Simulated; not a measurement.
# Electrostatic potential of graphene on Co(0001)

A slab of graphene on Co(0001) between vacuum on both sides (PBE-D3(BJ), 30 × 30 k-points in the plane). The curve is the electrostatic potential energy of an electron, averaged over planes parallel to the surface; zero is the Fermi level.

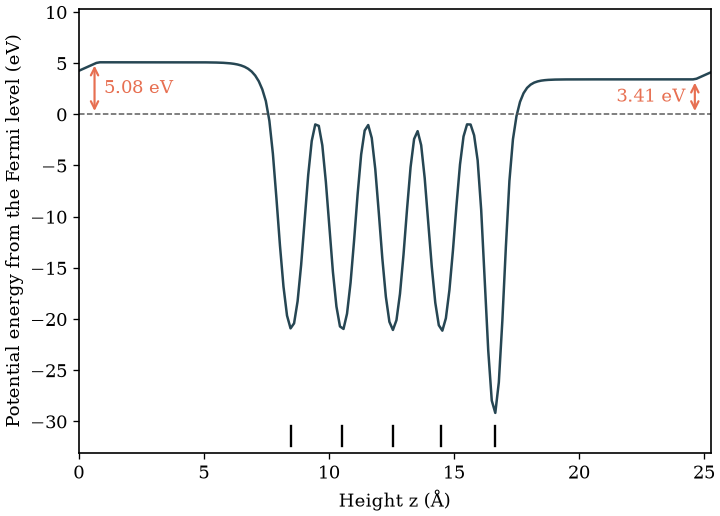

Away from the slab the potential is flat, and its height above the Fermi level is the work function: 3.41 eV on the upper face and 5.08 eV on the lower one. The difference of 1.67 eV is the step that the slab's dipole makes between its two sides. The kink at the cell's edge is the counter-step of the dipole correction. The ticks at the foot mark the five atomic layers, 8.1 Å from the first to the last. Near the atoms the curve depends on how their cores are smoothed; only its flat parts count here. With so few layers the work function can still change by about a tenth of an eV as the slab grows.

Values given without a source come from calculations.

Run time: 44 s on 4 threads of Intel Xeon Platinum 8581C at 2.10GHz (Emerald Rapids), shared host (SCF and DOS, PBE-D3(BJ), spin-polarised, Co2C, 6 atoms, k-mesh 30×30×1, cutoff 420 eV).
